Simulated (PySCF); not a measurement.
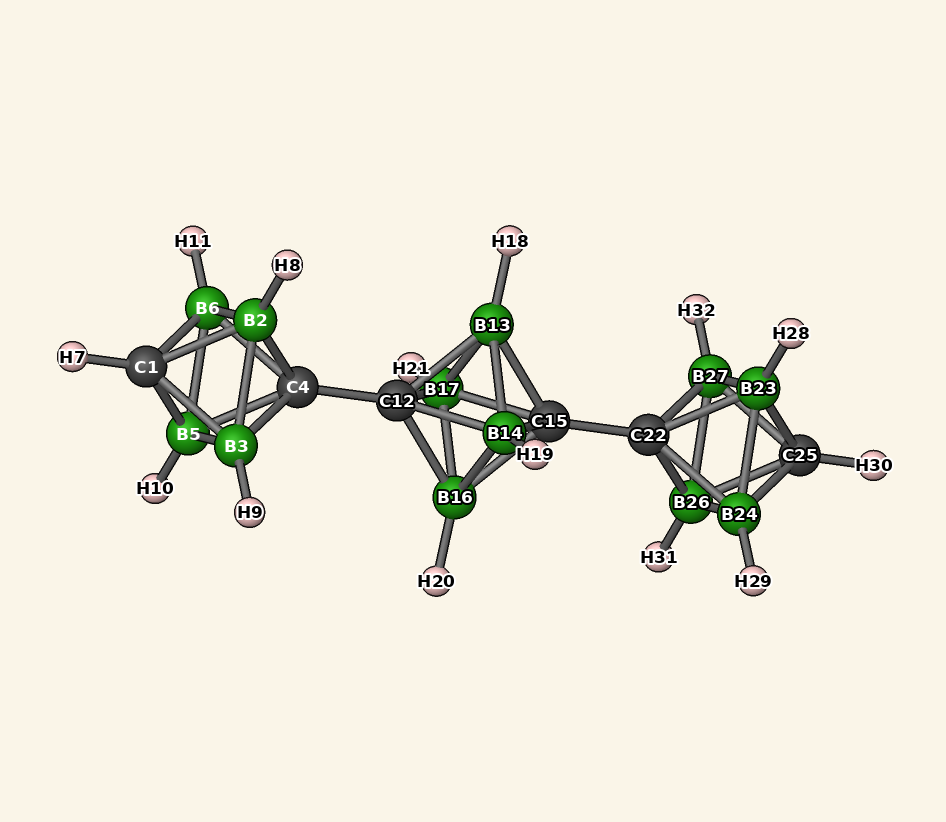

The questions are on isotropic NMR shieldings of the H atoms. The geometry was computed by an optimisation with GFN2-xTB. No frequency run is at hand to confirm it as a minimum. Properties computed with GIAO OPBE/pcSseg-1 NMR shielding, non-relativistic, gas phase (PySCF 2.14.0).

Give the isotropic NMR shieldings of the H atoms atom by atom.

```
atom  σ (ppm)
  H7    28.44
  H8    29.45
  H9    29.44
 H10    29.45
 H11    29.44
 H18    29.30
 H19    29.30
 H20    29.29
 H21    29.30
 H28    29.43
 H29    29.45
 H30    28.45
 H31    29.43
 H32    29.45
```

The geometry is semi-empirical. Around B such bond lengths and angles can be off by a tenth of an ångström or more and by several degrees, and values that hang on the shape move with them.

Run time: the OPBE/pcSseg-1 NMR shielding run behind this (32 atoms in its input) took 59 s of wall time on one thread of Intel Xeon Platinum 8259CL, with a peak memory of 0.62 GiB. The host was shared with other jobs.
